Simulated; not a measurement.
# Short-range order in amorphous Si₀.₈₅C₀.₁₅

Amorphous Si₀.₈₅C₀.₁₅ at 2.56 g/cm³. 148 atoms were melted at 4500 K with the potential of Erhart and Albe (2005) and cooled to 100 K at 50 K/ps. After that the atoms were relaxed with PBE in the fixed cell. The density is an input, not a result. At this density PBE finds a pressure of 1.8 GPa: the cell would rather grow. g(r) compares the number of pairs at each distance with that of a uniform spread of atoms, here smoothed by 0.07 Å.

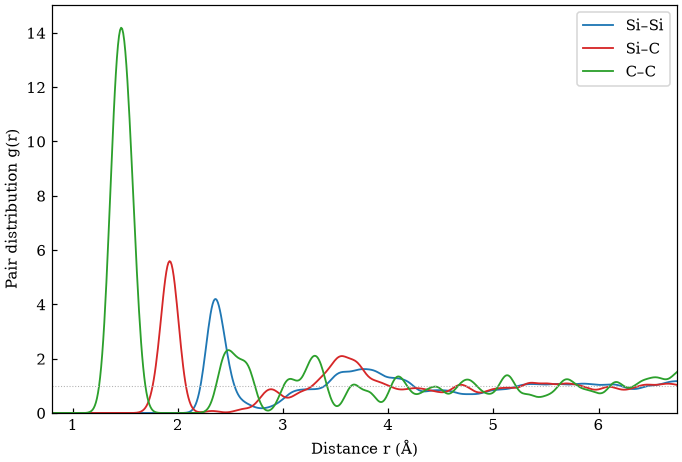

Si–Si bonds average 2.40 Å, Si–C bonds 1.93 Å and C–C bonds 1.48 Å. A Si atom has 3.8 Si and 0.5 C neighbours on average. A C atom has 2.8 Si and 0.8 C neighbours on average. The curves end at 6.8 Å, half the width of the periodic box.

Unless a measurement is named, the values are calculated.

Run time: 12 min on 4 threads of Arm Neoverse V1, shared host (relaxation of atoms, PBE, Si63C11, 148 atoms, k-mesh 1×1×1, cutoff 420 eV).
